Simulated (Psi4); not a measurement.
## SnBrCl: geometry relaxation (part 1 of 3)

The run: geometry relaxation of SnBrCl, SMILES [Cl][Sn][Br]. Method and program: PBE/def2-SVP, RKS, dispersion D4, core potentials def2 (Psi4 1.11).

The geometry comes from this level: GFN2-xTB, rattled.

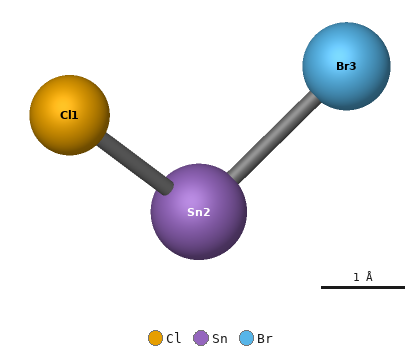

**Figure 1.** The structure as given in the input (ball-and-stick view, seen at a tilt; atoms are numbered from 1 in the order of the input). Sticks mark near contacts. Bond lengths as drawn: Br–Sn 2.50 Å and Cl–Sn 2.37 Å.

## Input (job.dat)
```
memory 3300 MB

molecule mol {
  0 1
  Cl     0.566231     1.684662     0.549537
  Sn    -0.955716     0.159231    -0.427945
  Br     0.376919    -1.921447    -0.033938
  units angstrom
  symmetry c1
}

set {
  basis                   def2-SVP
  scf_type                df
  geom_maxiter            60
  max_force_g_convergence 0.0005
}

result = optimize("pbe-d4")
```

Run on 2 threads of Intel Xeon @ 2.50GHz (Skylake/Cascade Lake), 189 GiB of memory available, shared host.

Run as:
```bash
psi4 job.dat job.out -n 2
```

## Output
```
Psi4 1.11 release

gradient() will perform analytic gradient computation.

   => Loading Basis Set <=

    Name: DEF2-SVP
    Role: ORBITAL
    Keyword: BASIS

    !!!  WARNING: ECP capability is in beta. Please check occupations closely.  !!!

   => PBE-D4(BJ,EEQ)ATM: Empirical Dispersion <=

        a1 =       0.385750
        a2 =       4.806885
       alp =      16.000000
        s6 =       1.000000
        s8 =       0.959481
        s9 =       1.000000
        ga =       3.000000
        gc =       2.000000
        wf =       6.000000

         ---------------------------------------------------------
                                   SCF
                              RKS Reference
                        2 Threads,   3147 MiB Core
         ---------------------------------------------------------

  ==> Geometry <==

    Molecular point group: c1
    Full point group: Cs

    Geometry (in Angstrom), charge = 0, multiplicity = 1:

       Center              X                  Y                   Z               Mass
    ------------   -----------------  -----------------  -----------------  -----------------
         CL           1.068896726312     2.014111735655    -0.000000000000    34.968852682000
         SN          -0.730534009199     0.477627926762     0.000000000000   119.902201630000
         BR           0.636284866622    -1.618126032953    -0.000000000000    78.918337600000

  Running in c1 symmetry.

  Rotational constants: A =      0.13303  B =      0.04378  C =      0.03294 [cm^-1]
  Rotational constants: A =   3988.17098  B =   1312.61227  C =    987.57522 [MHz]
  Nuclear repulsion =  332.570685279482177

  Charge       = 0
  Multiplicity = 1
  Electrons    = 74
  Nalpha       = 37
  Nbeta        = 37

  ==> Algorithm <==

  SCF Algorithm Type is DF.
  DIIS enabled.
  MOM disabled.
  Fractional occupation disabled.
  Guess Type is SAD.
  Energy threshold   = 1.00e-08
  Density threshold  = 1.00e-08
  Integral threshold = 1.00e-12

  ==> Primary Basis <==

  Basis Set: DEF2-SVP
    Blend: DEF2-SVP
    Number of shells: 30
    Number of basis functions: 76
    Number of Cartesian functions: 82
    Spherical Harmonics?: true
    Max angular momentum: 2

  Core potential: DEF2-SVP
    Number of shells: 4
    Number of ECP primitives: 18
    Number of ECP core electrons: 28
    Max angular momentum: 3

  ==> DFT Potential <==

   => LibXC <=

    Version 7.1.2

   => Composite Functional: PBE-D4BJEEQATM <=

    PBE GGA Exchange-Correlation Functional

    Deriv               =              1
    GGA                 =           TRUE
    Meta                =          FALSE

    Exchange Hybrid     =          FALSE
    MP2 Hybrid          =          FALSE

   => Exchange Functionals <=

    1.0000     XC_GGA_X_PBE

   => Correlation Functionals <=

    1.0000     XC_GGA_C_PBE

   => LibXC Density Thresholds  <==

    XC_GGA_C_PBE:  1.00E-12
    XC_GGA_X_PBE:  1.00E-15

   => Molecular Quadrature <=

    Radial Scheme          =       TREUTLER
    Pruning Scheme         =           NONE
    Nuclear Scheme         =       TREUTLER

    Blocking Scheme        =         OCTREE
    BS radius alpha        =              1
    Pruning alpha          =              1
    Radial Points          =             75
    Spherical Points       =            302
    Total Points           =          62972
    Total Blocks           =            558
    Max Points             =            256
    Max Functions          =             72
    Weights Tolerance      =       1.00E-15

   => Loading Basis Set <=

    Name: (DEF2-SVP AUX)
    Role: JKFIT
    Keyword: DF_BASIS_SCF

  ==> Integral Setup <==

  DFHelper Memory: AOs need 0.029 GiB; user supplied 2.210 GiB.
  SCF_SUBTYPE=INCORE selected. In-core MEM_DF algorithm will be used.
  Using in-core AOs.

  ==> MemDFJK: Density-Fitted J/K Matrices <==

    J tasked:                   Yes
    K tasked:                    No
    wK tasked:                   No
    Memory [MiB]:              2262
    Algorithm:                 Core
    Schwarz Cutoff:           1E-12
    Mask sparsity (%):       5.8518
    Fitting Condition:        1E-10

   => Auxiliary Basis Set <=

  Basis Set: (DEF2-SVP AUX)
    Blend: DEF2-UNIVERSAL-JKFIT
    Number of shells: 144
    Number of basis functions: 612
    Number of Cartesian functions: 835
    Spherical Harmonics?: true
    Max angular momentum: 5

  Cached 100.0% of DFT collocation blocks in 0.095 [GiB].

  Minimum eigenvalue in the overlap matrix is 2.2353501895E-02.
  Reciprocal condition number of the overlap matrix is 6.7186369986E-03.
    Using symmetric orthogonalization.

  ==> Pre-Iterations <==

  SCF Guess: Superposition of Atomic Densities via on-the-fly atomic UHF (no occupation information).

   -------------------------
    Irrep   Nso     Nmo
   -------------------------
     A         76      76
   -------------------------
    Total      76      76
   -------------------------

  ==> Iterations <==

                           Total Energy        Delta E     RMS |[F,P]|

   @DF-RKS iter SAD: -3245.17191022727184   -3.24517e+03   0.00000e+00
   @DF-RKS iter   1: -3247.32305434982754   -2.15114e+00   1.96319e-02 ADIIS/DIIS
   @DF-RKS iter   2: -3246.44553997810453    8.77514e-01   2.60493e-02 ADIIS/DIIS
   @DF-RKS iter   3: -3247.59158977998459   -1.14605e+00   5.36983e-03 ADIIS/DIIS
   @DF-RKS iter   4: -3247.73337130858772   -1.41782e-01   1.29759e-03 ADIIS/DIIS
   @DF-RKS iter   5: -3247.73664733824307   -3.27603e-03   7.08176e-04 ADIIS/DIIS
   @DF-RKS iter   6: -3247.73861536544246   -1.96803e-03   2.81949e-04 ADIIS/DIIS
   @DF-RKS iter   7: -3247.73895240647153   -3.37041e-04   6.01429e-05 DIIS
   @DF-RKS iter   8: -3247.73896827755243   -1.58711e-05   1.29730e-05 DIIS
   @DF-RKS iter   9: -3247.73896896975521   -6.92203e-07   2.50551e-06 DIIS
   @DF-RKS iter  10: -3247.73896899724832   -2.74931e-08   3.65108e-07 DIIS
   @DF-RKS iter  11: -3247.73896899770398   -4.55657e-10   4.88897e-08 DIIS
   @DF-RKS iter  12: -3247.73896899771262   -8.64020e-12   1.56260e-08 DIIS
   @DF-RKS iter  13: -3247.73896899771444   -1.81899e-12   2.38528e-09 DIIS
  Energy and wave function converged.

  ==> Post-Iterations <==

   Electrons on quadrature grid:
      Ntotal   =   74.0000113704 ; deviation = 1.137e-05

    Orbital Energies [Eh]
    ---------------------

    Doubly Occupied:

       1A   -480.927827     2A   -100.620979     3A    -61.768747
       4A    -55.698056     5A    -55.696796     6A    -55.696023
       7A     -9.156230     8A     -8.393594     9A     -6.983281
      10A     -6.979105    11A     -6.977114    12A     -6.269968
      13A     -6.265214    14A     -6.262733    15A     -4.934177
      16A     -3.318684    17A     -3.313687    18A     -3.311160
      19A     -2.472879    20A     -2.472075    21A     -2.470198
      22A     -2.466544    23A     -2.466447    24A     -0.980914
      25A     -0.978462    26A     -0.977186    27A     -0.976290
      28A     -0.972309    29A     -0.721483    30A     -0.688496
      31A     -0.441415    32A     -0.319251    33A     -0.288920
      34A     -0.286929    35A     -0.263067    36A     -0.251576
      37A     -0.243444

    Virtual:

      38A     -0.134088    39A     -0.051300    40A     -0.043895
      41A      0.105239    42A      0.168838    43A      0.181614
      44A      0.188540    45A      0.253786    46A      0.262224
      47A      0.275100    48A      0.313602    49A      0.377893
      50A      0.437570    51A      0.493350    52A      0.496952
      53A      0.527457    54A      0.533282    55A      0.581494
      56A      0.601957    57A      0.650271    58A      0.651550
      59A      0.734386    60A      0.734603    61A      0.750966
      62A      0.777885    63A      0.802359    64A      0.900361
      65A      0.905145    66A      0.955485    67A      1.171838
      68A      3.314244    69A      3.314818    70A      3.347526
      71A      3.358526    72A      3.488070    73A     14.237238
      74A     14.578236    75A     14.798798    76A     51.496392

    Final Occupation by Irrep:
              A
    DOCC [    37 ]
    NA   [    37 ]
    NB   [    37 ]

  @DF-RKS Final Energy: -3247.73896899771444

   => Energetics <=

    Nuclear Repulsion Energy =            332.5706852794821771
    One-Electron Energy =               -5258.0622512644085873
    Two-Electron Energy =                1814.8478720838588742
    DFT Exchange-Correlation Energy =    -137.0911408978561212
    Empirical Dispersion Energy =          -0.0041341987906618
    VV10 Nonlocal Energy =                  0.0000000000000000
    Total Energy =                      -3247.7389689977144371

Computation Completed

Properties will be evaluated at   0.000000,   0.000000,   0.000000 [a0]

Properties computed using the SCF density matrix

 Multipole Moments:

 ------------------------------------------------------------------------------------
     Multipole            Electronic (a.u.)      Nuclear  (a.u.)        Total (a.u.)
 ------------------------------------------------------------------------------------

 L = 1.  Multiply by 2.5417464519 to convert [e a0] to [Debye]
 Dipole X            :        -47.1227247           46.0516175           -1.0711072
 Dipole Y            :         22.5992457          -22.4626024            0.1366434
 Dipole Z            :         -0.0000002           -0.0000000           -0.0000002
 Magnitude           :                                                    1.0797880

 ------------------------------------------------------------------------------------

	total time  =         12 seconds =       0.20 minutes

         ------------------------------------------------------------
                                   SCF GRAD
         ------------------------------------------------------------

  ==> Geometry <==

    Molecular point group: c1
    Full point group: Cs

    Geometry (in Angstrom), charge = 0, multiplicity = 1:

       Center              X                  Y                   Z               Mass
    ------------   -----------------  -----------------  -----------------  -----------------
         CL           1.068896726312     2.014111735655    -0.000000000000    34.968852682000
         SN          -0.730534009199     0.477627926762     0.000000000000   119.902201630000
         BR           0.636284866622    -1.618126032953    -0.000000000000    78.918337600000

  Nuclear repulsion =  332.570685279482177

  ==> Basis Set <==

  Basis Set: DEF2-SVP
    Blend: DEF2-SVP
    Number of shells: 30
    Number of basis functions: 76
    Number of Cartesian functions: 82
    Spherical Harmonics?: true
    Max angular momentum: 2

  Core potential: DEF2-SVP
    Number of shells: 4
    Number of ECP primitives: 18
    Number of ECP core electrons: 28
    Max angular momentum: 3

  ==> DFJKGrad: Density-Fitted SCF Gradients <==

    Gradient:                    1
    J tasked:                  Yes
    K tasked:                   No
    wK tasked:                  No
    Integrals threads:           2
    Memory [MiB]:             2360
    Schwarz Cutoff:          1E-12
    Fitting Condition:       1E-10

   => Auxiliary Basis Set <=

  Basis Set: (DEF2-SVP AUX)
    Blend: DEF2-UNIVERSAL-JKFIT
    Number of shells: 144
    Number of basis functions: 612
    Number of Cartesian functions: 835
    Spherical Harmonics?: true
    Max angular momentum: 5

   => Molecular Quadrature <=

    Radial Scheme          =       TREUTLER
    Pruning Scheme         =           NONE
    Nuclear Scheme         =       TREUTLER

    Blocking Scheme        =         OCTREE
    BS radius alpha        =              1
    Pruning alpha          =              1
    Radial Points          =             75
    Spherical Points       =            302
    Total Points           =          62972
    Total Blocks           =            558
    Max Points             =            256
    Max Functions          =             72
    Weights Tolerance      =       1.00E-15

  -Total Gradient:
     Atom            X                  Y                   Z
    ------   -----------------  -----------------  -----------------
       1       -0.007678361669    -0.008905788464     0.000000001004
       2        0.014308096898    -0.003107544747    -0.000000001753
       3       -0.006265370312     0.012338431430     0.000000000749

	total time  =          3 seconds =       0.05 minutes

    			-----------------------------------------

    			 OPTKING 3.0: for geometry optimizations

    			        with contributions from

    			-----------------------------------------

	                            ===> Fragment 1 <==

	 Z (Atomic Numbers)          Masses                          Geom
	      17.000000            34.968853          2.01992207  3.80611957 -0.00000000
	      50.000000            119.902202        -1.38050920  0.90258597  0.00000000
	      35.000000            78.918338          1.20240414 -3.05781504 -0.00000000

	 - Coordinate -           - BOHR/RAD -       - ANG/DEG -
	 R(1,2)           =         4.471402           2.366164
	 R(2,3)           =         4.728236           2.502075
	 B(1,2,3)         =         1.699625          97.381311

	        --- Internal Coordinate Step in ANG or DEG, aJ/ANG or AJ/DEG ---
	-------------------------------------------------------------------------------
	           Coordinate      Previous         Force          Change          New
	           ----------      --------        ------          ------        ------
	               R(1,2)       2.36616        0.09783        0.04903       2.41519
	               R(2,3)       2.50207        0.11245        0.07574       2.57781
	             B(1,2,3)      97.38131        0.00055        1.62770      99.00901
	-------------------------------------------------------------------------------

	                                 ==> Convergence Check <==

	Measures of convergence in internal coordinates in au.

	Criteria marked as inactive (o), active & met (*), and active & unmet ( ).

	----------------------------------------------------------------------------------------------~
	   Step    Total Energy     Delta E     Max Force     RMS Force      Max Disp      RMS Disp   ~
	----------------------------------------------------------------------------------------------~
	  Convergence Criteria              o    5.00e-04 *             o             o             o~
	----------------------------------------------------------------------------------------------~
	     1   -3247.73896900   -3.25e+03 o    1.36e-02      1.12e-02 o    1.43e-01 o    9.98e-02 o  ~
	----------------------------------------------------------------------------------------------

Next Geometry in Ang
	Fragment 1 (Ang)

	   Cl   1.0776636431   2.0793531102  -0.0000000000
	   Sn  -0.7387329880   0.4875434454   0.0000000000
	   Br   0.6357169286  -1.6932829261  -0.0000000000

    Structure for next step:
    Molecular point group: c1
    Full point group: Cs

    Geometry (in Angstrom), charge = 0, multiplicity = 1:
```

The Psi4 run behind this (3 atoms in its input) took 51 s (wall time) on 2 threads of Intel Xeon at 2.5 GHz (Skylake/Cascade Lake). The machine was shared, so the time is rough.
